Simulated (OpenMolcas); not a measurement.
C$_{3}$HF$_{3}$: single-point calculation

C$_{3}$HF$_{3}$, computed with HF/ANO-S-MB, RHF (OpenMolcas 26.06).

The geometry comes from this level: GFN2-xTB.

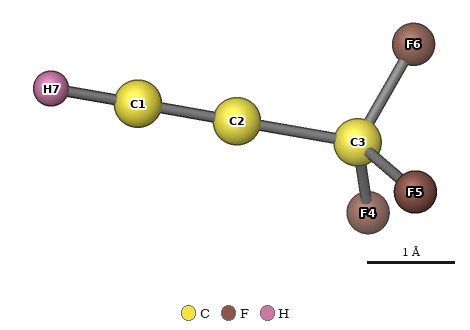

*The structure as given in the input (ball-and-stick view, seen at a tilt; atoms are numbered from 1 in the order of the input).*

Bond lengths as drawn: C–C 1.20 to 1.46 Å, C–F 1.34 Å and C–H 1.05 Å.

## Summary

- outcome: converged
- total energy: −411.931455 hartree
- basis functions: 31
- HOMO: −15.49 eV
- LUMO: 1.73 eV
- dipole moment: 2.42 debye
- hardware: 1 thread of Arm Neoverse V2, 24 GiB of memory available, shared host
- wall time: 1.8 s
- peak memory: 0.37 GiB

## Input
```
>>> EXPORT MOLCAS_PRINT=2

&GATEWAY
 Coord
 input.xyz
 Basis
 ANO-S-MB
 Group
 NoSym

&SEWARD

&SCF
 PrOrbitals
 0
```

## File input.xyz
```
7

C      1.244810    -1.231410     0.058980
C      0.395770    -0.390230     0.017070
C     -0.641150     0.633570    -0.029300
F     -1.834530     0.122800    -0.368440
F     -0.358940     1.591490    -0.924830
F     -0.800010     1.240750     1.155900
H      1.994060    -1.966960     0.090610
```

Launched with:
```bash
export MOLCAS_MEM=1860
pymolcas step1.inp > step1.log
```

## The program's output
```
--- Start Module: gateway ---

                                              &GATEWAY

                       available to each process: 1.9 GB of memory, 1 thread

++    Symmetry information:
      ---------------------

                    Character Table for C1

                             E
                    a        1  x, y, xy, Rz, z, xz, Ry, yz, Rx, I
--

++    Basis set information:
      ----------------------

      Basis set label: C.ANO-S...2S1P.

      Electronic valence basis set:
      ------------------
      Associated Effective Charge   6.000000 au
      Associated Actual Charge      6.000000 au
      Nuclear Model: Point charge

      Shell  nPrim  nBasis  Cartesian Spherical Contaminant
         s      10       2        X
         p       6       1        X

      Basis set label: F.ANO-S...2S1P.

      Electronic valence basis set:
      ------------------
      Associated Effective Charge   9.000000 au
      Associated Actual Charge      9.000000 au
      Nuclear Model: Point charge

      Shell  nPrim  nBasis  Cartesian Spherical Contaminant
         s      10       2        X
         p       6       1        X

      Basis set label: H.ANO-S...1S.

      Electronic valence basis set:
      ------------------
      Associated Effective Charge   1.000000 au
      Associated Actual Charge      1.000000 au
      Nuclear Model: Point charge

      Shell  nPrim  nBasis  Cartesian Spherical Contaminant
         s       7       1        X
--

++    Molecular structure info:
      -------------------------

                    ************************************************
                    **** Cartesian Coordinates / bohr, angstrom ****
                    ************************************************

     Center  Label                x              y              z                     x              y              z
        1      C1               2.352350      -2.327028       0.111456              1.244810      -1.231410       0.058980
        2      C2               0.747897      -0.737428       0.032258              0.395770      -0.390230       0.017070
        3      C3              -1.211598       1.197274      -0.055369             -0.641150       0.633570      -0.029300
        4      F4              -3.466759       0.232058      -0.696251             -1.834530       0.122800      -0.368440
        5      F5              -0.678298       3.007480      -1.747675             -0.358940       1.591490      -0.924830
        6      F6              -1.511800       2.344678       2.184334             -0.800010       1.240750       1.155900
        7      H7               3.768227      -3.717016       0.171228              1.994060      -1.966960       0.090610

                    ***************************************
                    *    InterNuclear Distances / bohr    *
                    ***************************************

               1 C1            2 C2            3 C3            4 F4            5 F5            6 F6
    1 C1       0.000000
    2 C2       2.259949        0.000000
    3 C3       5.015003        2.755062        0.000000
    4 F4       6.408069        4.385653        2.535374        0.000000
    5 F5       6.410786        4.384807        2.534789        4.072343        0.000000
    6 F6       6.407286        4.386005        2.534350        4.072198        4.073663        0.000000
    7 H7       1.985031        4.244956        7.000018        8.288108        8.286895        8.287063

               7 H7
    7 H7       0.000000

                    *******************************************
                    *    InterNuclear Distances / angstrom    *
                    *******************************************

               1 C1            2 C2            3 C3            4 F4            5 F5            6 F6
    1 C1       0.000000
    2 C2       1.195914        0.000000
    3 C3       2.653825        1.457916        0.000000
    4 F4       3.391004        2.320788        1.341662        0.000000
    5 F5       3.392442        2.320340        1.341353        2.154991        0.000000
    6 F6       3.390590        2.320974        1.341120        2.154914        2.155690        0.000000
    7 H7       1.050433        2.246334        3.704250        4.385878        4.385236        4.385325

               7 H7
    7 H7       0.000000

                    **************************************
                    *    Valence Bond Angles / degree    *
                    **************************************
                          Atom centers                 Phi
                      2 C2       1 C1       7 H7       179.61
                      1 C1       2 C2       3 C3       179.79
                      2 C2       3 C3       4 F4       111.92
                      2 C2       3 C3       5 F5       111.91
                      2 C2       3 C3       6 F6       111.97
                      4 F4       3 C3       5 F5       106.87
                      4 F4       3 C3       6 F6       106.88
                      5 F5       3 C3       6 F6       106.95

           ***************************************************************
           *              Valence Dihedral Angles / degree               *
           ***************************************************************
                    Atom centers                       Phi1     Phi2     Theta
           3 C3       2 C2       1 C1       7 H7        179.79   179.61  -165.07
           1 C1       2 C2       3 C3       4 F4        179.79   111.92   -77.16
           1 C1       2 C2       3 C3       5 F5        179.79   111.91   162.90
           1 C1       2 C2       3 C3       6 F6        179.79   111.97    42.82
--

            Nuclear Potential Energy            230.51864795 au

--- Stop Module: gateway /rc=_RC_ALL_IS_WELL_ ---

--- Start Module: seward ---

                                              &SEWARD

                       available to each process: 1.9 GB of memory, 1 thread

               SEWARD will generate:
                  Multipole Moment integrals up to order  2
                  Kinetic Energy integrals
                  Nuclear Attraction integrals (point charge)
                  One-Electron Hamiltonian integrals
                  Velocity integrals
                  Orbital angular momentum around ( -0.8618   0.8504  -0.0394 )
                  Velocity quadrupole around ( -0.8618   0.8504  -0.0394 )
                  Two-Electron Repulsion integrals

                   Integrals are discarded if absolute value <: 1.00E-14
                   Integral cutoff threshold is set to       <: 1.00E-16

            Nuclear Potential Energy            230.51864795 au

      Basis set specifications :
      Symmetry species         a
      Basis functions           31

--- Stop Module: seward /rc=_RC_ALL_IS_WELL_ ---

--- Start Module: scf ---

                                                &SCF

                       available to each process: 1.9 GB of memory, 1 thread

++    Input section:
      --------------

      Header of the integral files:

      Cartesian coordinates in angstrom:
      -----------------------------------------------------
      No.  Label        X            Y            Z
      -----------------------------------------------------
       1   C1         1.24481000  -1.23141000   0.05898000
       2   C2         0.39577000  -0.39023000   0.01707000
       3   C3        -0.64115000   0.63357000  -0.02930000
       4   F4        -1.83453000   0.12280000  -0.36844000
       5   F5        -0.35894000   1.59149000  -0.92483000
       6   F6        -0.80001000   1.24075000   1.15590000
       7   H7         1.99406000  -1.96696000   0.09061000
      -----------------------------------------------------
      Nuclear repulsion energy =  230.51864795
--

++    Orbital specifications:
      -----------------------

      Symmetry species               1
                                     a
      Frozen orbitals                0
      Occupied orbitals             23
      Secondary orbitals             8
      Deleted orbitals               0
      Total number of orbitals      31
      Number of basis functions     31
--

      Molecular charge                           0.000

++    Optimization specifications:
      ----------------------------

      SCF Algorithm: Conventional
      Minimized density differences are used
      Number of density matrices in core                 5
      Maximum number of NDDO SCF iterations            400
      Maximum number of HF SCF iterations              400
      Threshold for SCF energy change             1.00E-09
      Threshold for density matrix                1.00E-04
      Threshold for Fock matrix                   1.50E-04
      Threshold for linear dependence             1.00E-09
      Threshold at which DIIS is turned on        1.50E-01
      Maximum depth in the DIIS procedure                5
      Maximum depth in the BFGS Hessian update          30
      Threshold at which QNR/C2DIIS is turned on  7.50E-02
      Threshold for Norm(delta) (QNR/C2DIIS)      1.00E-03
      All orbitals punched on: SCFORB
--

      Input vectors read from INPORB
      Orbital file label: *Guess orbitals

++ Convergence information
                                   SCF        iterations: Energy and convergence statistics

Iter     Tot. SCF        One-elec.       Two-elec.     Energy      Max Dij or  Max Fij      DNorm      TNorm      AccCon     Time
         Energy          Energy          Energy        Change      Delta Norm                                                in Sec.
   1  -411.559373884 -1022.276006073   380.197984235   0.00E+00    2.98E-01*   1.52E-01*    9.45E+00   9.50E+01   None         0.
   2  -411.900358011 -1023.866227036   381.447221070  -3.41E-01*   1.25E-01*   4.20E-02*    2.54E+00   9.53E+01   EDIIS        0.
   3  -411.923188983 -1023.446082460   381.004245522  -2.28E-02*   3.70E-02*   1.99E-02*    6.44E-01   9.52E+01   c2DIIS       0.
   4  -411.930060984 -1023.908097499   381.459388560  -6.87E-03*   3.02E-02*   9.33E-03*    2.31E-01   9.53E+01   QNRc2DIIS    0.
   5  -411.931025167 -1023.753086747   381.303413625  -9.64E-04*   1.17E-02*   5.85E-03*    3.92E-02   9.53E+01   QNRc2DIIS    0.
   6  -411.931439589 -1023.829133213   381.379045669  -4.14E-04*   3.33E-03*   8.25E-04*    5.46E-03   9.53E+01   QNRc2DIIS    0.
   7  -411.931455017 -1023.835428636   381.385325665  -1.54E-05*   2.36E-04    7.27E-05     1.26E-03   9.53E+01   QNRc2DIIS    0.
   8  -411.931455119 -1023.834063204   381.383960130  -1.02E-07*   3.43E-05    1.48E-05     3.68E-04   9.53E+01   QNRc2DIIS    0.
   9  -411.931455121 -1023.833967122   381.383864046  -2.41E-09*   7.48E-06    2.60E-06     6.23E-05   9.53E+01   QNRc2DIIS    0.
  10  -411.931455122 -1023.833979030   381.383875954  -1.32E-10    3.29E-06    9.70E-07     2.00E-05   9.53E+01   QNRc2DIIS    0.

       Convergence after  10 Iterations
--

 *****************************************************************************************************************************
 *                                             SCF/KS-DFT Program, Final results                                             *
 *                                                       Final Results                                                       *
 *****************************************************************************************************************************

::    Total SCF energy                               -411.9314551216
      One-electron energy                           -1023.8339790302
      Two-electron energy                             381.3838759540
      Nuclear repulsion energy                        230.5186479547
      Kinetic energy (interpolated)                   412.4074309688
      Virial theorem                                    0.9988458602
      Total spin, S(S+1)                                0.0000000000
      Total spin, S                                     0.0000000000
      Max non-diagonal density matrix element           0.0000027190
      Max non-diagonal Fock matrix element              0.0000004683

      No orbitals printed

++    Molecular charges:
      ------------------

      Mulliken charges per centre
      ---------------------------

                C1      C2      C3      F4      F5      F6      H7
      Total    6.2234  6.0822  5.1896  9.2755  9.2755  9.2754  0.6785

      N-E     -0.2234 -0.0822  0.8104 -0.2755 -0.2755 -0.2754  0.3215

      Total electronic charge=   46.000000

      Total            charge=   -0.000000
--

++    Static properties:
      ------------------

      LoProp Charges per center

                   C1       C2       C3       F4       F5       F6       H7
      Nuclear      6.0000   6.0000   6.0000   9.0000   9.0000   9.0000   1.0000
      Electronic  -6.1302  -6.1149  -5.3450  -9.2080  -9.2079  -9.2078  -0.7861

      Total       -0.1302  -0.1149   0.6550  -0.2080  -0.2079  -0.2078   0.2139
--

++    Natural Bond Order analysis
      ---------------------------
      Based on LoProp computed density
      -------------------------------------------------------------------------------------
      Atom A       Atom B       Bond Order
      -------------------------------------------------------------------------------------
      NBO located      0.996 non-bonded electrons on atom C1
      NBO located      0.931 non-bonded electrons on atom C1
      NBO located      0.993 non-bonded electrons on atom C2
      NBO located      0.997 non-bonded electrons on atom C3
      NBO located      0.999 non-bonded electrons on atom F4
      NBO located      1.003 non-bonded electrons on atom F4
      NBO located      0.990 non-bonded electrons on atom F4
      NBO located      0.999 non-bonded electrons on atom F5
      NBO located      1.014 non-bonded electrons on atom F5
      NBO located      0.979 non-bonded electrons on atom F5
      NBO located      0.999 non-bonded electrons on atom F6
      NBO located      1.008 non-bonded electrons on atom F6
      NBO located      0.971 non-bonded electrons on atom F6
      The remaining   11.978 electrons are to be considered as diffuse
--

++    Molecular properties:
      ---------------------

      Charge (e):
                      =   -0.0000
      Dipole Moment (debye):
      Origin of the operator (angstrom)=   -0.4560    0.4500   -0.0208
                   X=  1.7232E+00               Y= -1.6952E+00               Z=  7.8902E-02           Total=  2.4186E+00
      Quadrupole Moment (debye*angstrom):
      Origin of the operator (angstrom)=   -0.4560    0.4500   -0.0208
                  XX= -3.4725E+01              XY= -5.3552E+00              XZ=  2.4514E-01              YY= -3.4876E+01
                  YZ= -2.4070E-01              ZZ= -4.0146E+01
      In traceless form (debye*angstrom)
                  XX=  2.7854E+00              XY= -8.0328E+00              XZ=  3.6771E-01              YY=  2.5598E+00
                  YZ= -3.6105E-01              ZZ= -5.3452E+00
--

--- Stop Module: scf /rc=_RC_ALL_IS_WELL_ ---

.##################.
.# Happy landing! #.
.##################.

    Timing: Wall=1.59 User=1.30 System=0.28
```

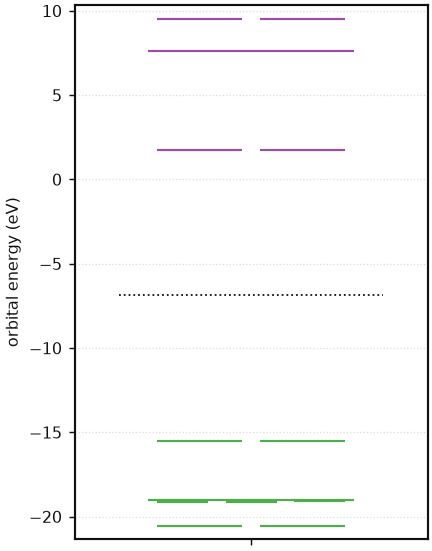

*Orbital energies near the frontier; the dotted line parts filled from empty levels, and levels within 0.02 eV of each other stand side by side.*

Highest filled −15.49 eV, lowest empty 1.73 eV, 17.22 eV apart.

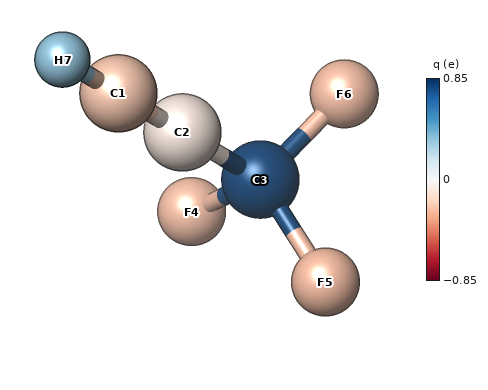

*Mulliken charges, as the colour of each atom (ball-and-stick view, seen at a tilt; atoms are numbered from 1 in the order of the input).*

By element: C −0.22 to +0.81, F −0.28 and H +0.32 e.
